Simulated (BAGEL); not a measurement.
# HF/6-31G(d) (density fitting with qzvpp-jkfit, spherical functions) run of BPNH7 (SMILES [NH3+][BH2-]P)

What is the vertical electron affinity of BPNH7 at HF/6-31G* (density fitting with qzvpp-jkfit, spherical functions)? 

The calculation is run with BAGEL 1.2.2.

## (1) The structure to begin with

BPNH7 has 10 atoms, charge 0, and is taken as a singlet. SMILES: `[NH3+][BH2-]P`. The coordinates come from a GFN2-xTB relaxation. This is one conformer, not always the lowest.

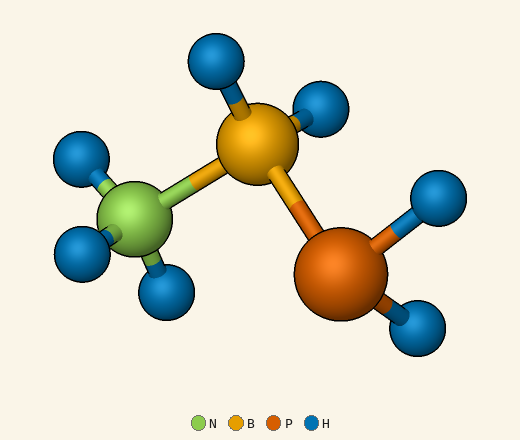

The structure, seen from a chosen angle (nitrogen green, boron amber, phosphorus orange, hydrogen blue).

## (2) A single-point energy at HF/6-31G(d) (density fitting with qzvpp-jkfit, spherical functions)

Contents of job.json:

```json
{ "bagel": [

{
  "title": "molecule",
  "basis": "6-31gs.json",
  "df_basis": "qzvpp-jkfit",
  "angstrom": true,
  "geometry": [
    { "atom": "N", "xyz": [   -1.205340,    0.288570,   -0.473840 ] },
    { "atom": "B", "xyz": [    0.259850,   -0.450100,   -0.378530 ] },
    { "atom": "P", "xyz": [    1.285310,    0.698220,    0.863380 ] },
    { "atom": "H", "xyz": [   -1.805880,   -0.193830,   -1.135170 ] },
    { "atom": "H", "xyz": [   -1.052860,    1.247910,   -0.772380 ] },
    { "atom": "H", "xyz": [   -1.631090,    0.289680,    0.448410 ] },
    { "atom": "H", "xyz": [    0.071350,   -1.547370,    0.031540 ] },
    { "atom": "H", "xyz": [    0.734410,   -0.404510,   -1.466870 ] },
    { "atom": "H", "xyz": [    2.453360,   -0.033660,    0.829700 ] },
    { "atom": "H", "xyz": [    0.890880,    0.105090,    2.053750 ] }
  ]
},
{ "title": "hf" },
{ "title": "print", "file": "orbitals.molden", "orbitals": true }

]}
```

The basis set 6-31G* is read from a file made from the Basis Set Exchange's data (not shown).

Run with:

```
BAGEL_NUM_THREADS=1 BAGEL job.json > job.out
```

The log of the run:

```text
* using 1 threads per process

  ===============================================================
  ===============================================================

  *** Geometry ***

  { "atom" : "N", "xyz" : [     -2.277762,      0.545318,     -0.895428 ] },
  { "atom" : "B", "xyz" : [      0.491045,     -0.850566,     -0.715318 ] },
  { "atom" : "P", "xyz" : [      2.428884,      1.319445,      1.631552 ] },
  { "atom" : "H", "xyz" : [     -3.412619,     -0.366286,     -2.145160 ] },
  { "atom" : "H", "xyz" : [     -1.989617,      2.358208,     -1.459587 ] },
  { "atom" : "H", "xyz" : [     -3.082313,      0.547416,      0.847372 ] },
  { "atom" : "H", "xyz" : [      0.134832,     -2.924106,      0.059602 ] },
  { "atom" : "H", "xyz" : [      1.387834,     -0.764413,     -2.771983 ] },
  { "atom" : "H", "xyz" : [      4.636178,     -0.063608,      1.567906 ] },
  { "atom" : "H", "xyz" : [      1.683519,      0.198591,      3.881025 ] },

  Number of auxiliary basis functions:      406

  Since a DF basis is specified, we compute 2- and 3-index integrals:
    o Being stored without compression. Storage requirement is 0.012 GB

  Number of basis functions:       60
  Number of electrons      :       34

    * METHOD: MOLECULE                             0.14

  *** RHF ***

  === Nuclear Repulsion ===
   106.3007766183

      * DIIS with orbital gradients will be used.

  === RHF iteration (6-31gs.json) ===
      0       -423.79566697          0.01978145           0.03
      1       -423.89466440          0.00812435           0.03
      2       -423.91224663          0.00217133           0.03
      3       -423.91382859          0.00032586           0.03
      4       -423.91388035          0.00009219           0.03
      5       -423.91388692          0.00002363           0.03
      6       -423.91388740          0.00000487           0.03
      7       -423.91388742          0.00000136           0.03
      8       -423.91388742          0.00000032           0.03
      9       -423.91388742          0.00000011           0.03
     10       -423.91388742          0.00000004           0.03
     11       -423.91388742          0.00000001           0.03
     12       -423.91388742          0.00000000           0.03
    * SCF iteration converged.

    * Permanent dipole moment:
           (    2.161066,    -0.278839,     0.504063) a.u.

    * METHOD: HF                                   0.51

    * METHOD: PRINT                                0.01

  ===============================================================
```

Run time: 0.82 s. Hardware: 1 thread of Arm Neoverse V2, shared host.

## (3) The doublet anion, same level

Contents of calc.json:

```json
{ "bagel" : [

{
  "title" : "molecule",
  "basis" : "6-31gs.json",
  "df_basis" : "qzvpp-jkfit",
  "angstrom" : true,
  "geometry" : [
    { "atom" : "N", "xyz" : [   -1.205340,    0.288570,   -0.473840 ] },
    { "atom" : "B", "xyz" : [    0.259850,   -0.450100,   -0.378530 ] },
    { "atom" : "P", "xyz" : [    1.285310,    0.698220,    0.863380 ] },
    { "atom" : "H", "xyz" : [   -1.805880,   -0.193830,   -1.135170 ] },
    { "atom" : "H", "xyz" : [   -1.052860,    1.247910,   -0.772380 ] },
    { "atom" : "H", "xyz" : [   -1.631090,    0.289680,    0.448410 ] },
    { "atom" : "H", "xyz" : [    0.071350,   -1.547370,    0.031540 ] },
    { "atom" : "H", "xyz" : [    0.734410,   -0.404510,   -1.466870 ] },
    { "atom" : "H", "xyz" : [    2.453360,   -0.033660,    0.829700 ] },
    { "atom" : "H", "xyz" : [    0.890880,    0.105090,    2.053750 ] }
  ]
},
{
  "title" : "uhf",
  "charge" : -1,
  "nopen" : 1
},
{
  "title" : "print",
  "file" : "orbitals.molden",
  "orbitals" : true
}

]}
```

The basis set 6-31G* is read from a file made from the Basis Set Exchange's data (not shown).

Run with:

```
BAGEL_NUM_THREADS=1 BAGEL calc.json > calc.out
```

The log of the run:

```text
* using 1 threads per process

  ===============================================================
  ===============================================================

  *** Geometry ***

  { "atom" : "N", "xyz" : [     -2.277762,      0.545318,     -0.895428 ] },
  { "atom" : "B", "xyz" : [      0.491045,     -0.850566,     -0.715318 ] },
  { "atom" : "P", "xyz" : [      2.428884,      1.319445,      1.631552 ] },
  { "atom" : "H", "xyz" : [     -3.412619,     -0.366286,     -2.145160 ] },
  { "atom" : "H", "xyz" : [     -1.989617,      2.358208,     -1.459587 ] },
  { "atom" : "H", "xyz" : [     -3.082313,      0.547416,      0.847372 ] },
  { "atom" : "H", "xyz" : [      0.134832,     -2.924106,      0.059602 ] },
  { "atom" : "H", "xyz" : [      1.387834,     -0.764413,     -2.771983 ] },
  { "atom" : "H", "xyz" : [      4.636178,     -0.063608,      1.567906 ] },
  { "atom" : "H", "xyz" : [      1.683519,      0.198591,      3.881025 ] },

  Number of auxiliary basis functions:      406

  Since a DF basis is specified, we compute 2- and 3-index integrals:
    o Being stored without compression. Storage requirement is 0.012 GB

  Number of basis functions:       60
  Number of electrons      :       34

    * METHOD: MOLECULE                             0.14

  *** Open-shell HF ***

  === Nuclear Repulsion ===
   106.3007766183

      * DIIS with orbital gradients will be used.

  === UHF iteration (6-31gs.json) ===
      0       -423.59025037          0.04514951           0.06
      1       -423.73147485          0.02361719           0.06
      2       -423.76225906          0.01318275           0.07
      3       -423.77474564          0.00137622           0.06
      4       -423.77556586          0.00066827           0.06
      5       -423.77573674          0.00028343           0.07
      6       -423.77586679          0.00008782           0.06
      7       -423.77588061          0.00004450           0.07
      8       -423.77588455          0.00002324           0.06
      9       -423.77588616          0.00001244           0.06
     10       -423.77588652          0.00000467           0.07
     11       -423.77588658          0.00000314           0.06
     12       -423.77588660          0.00000209           0.06
     13       -423.77588661          0.00000102           0.06
     14       -423.77588661          0.00000047           0.07
     15       -423.77588661          0.00000025           0.07
     16       -423.77588661          0.00000011           0.06
     17       -423.77588661          0.00000004           0.07
     18       -423.77588661          0.00000002           0.07
     19       -423.77588661          0.00000001           0.06
     20       -423.77588661          0.00000001           0.07
    * SCF iteration converged.

    * S^2 (UHF) is 0.7555

    * Permanent dipole moment:
           (    0.051950,    -0.100323,    -0.178663) a.u.

    * METHOD: UHF                                  1.47

    * METHOD: PRINT                                0.01

  ===============================================================
```

Run time: 1.8 s. Hardware: 1 thread of Arm Neoverse V2, shared host.

## (4) Summary of results

Level: HF/6-31G* (density fitting with qzvpp-jkfit, spherical functions).

| quantity | value |
| --- | --- |
| singlet BPNH7: total energy | -423.91389 Eh |
| singlet BPNH7: dipole moment | 5.68 D |
| singlet BPNH7: HOMO energy | -8.45 eV |
| singlet BPNH7: LUMO energy | 4.15 eV |
| singlet BPNH7: HOMO–LUMO gap | 12.60 eV |
| doublet anion: total energy | -423.77589 Eh |
| doublet anion: ⟨S²⟩ | 0.755 |
| vertical electron affinity (to the doublet anion) | -3.755 eV |

**Reading.** The anion lies 3.76 eV (87 kcal/mol) above the neutral: the electron isn't bound at this level, and such a value depends on the basis. Without diffuse functions anions come out too high. Hartree–Fock misses the correlation that binds many anions.
